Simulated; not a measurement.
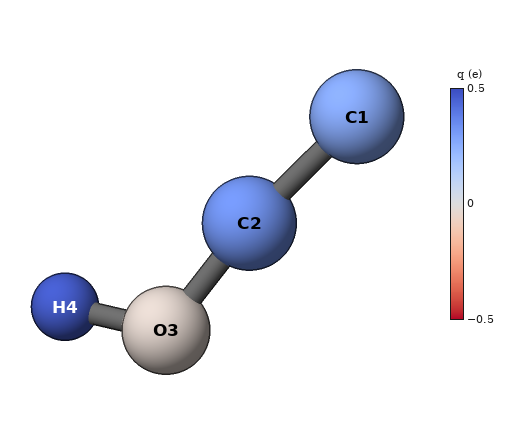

Atoms are coloured by their Mulliken charges. The species has charge +1 and is a spin singlet. The geometry was computed by an optimisation with PBE0-D4/def2-TZVP. No frequency run is at hand to confirm it as a minimum. Level of theory: RKS PBE0-D4/def2-TZVP.

Give the Mulliken charges atom by atom.

```csv
atom,value (e)
C1,0.26
C2,0.32
O3,−0.03
H4,0.45
```

Mulliken values depend strongly on the basis set and can even reverse the polarity of a bond.

Time and hardware: the PBE0-D4/def2-TZVP run behind this (4 atoms in its input) took 11 s (wall time) on 2 threads of Arm Neoverse V2. The host was shared, and the program was a development build.
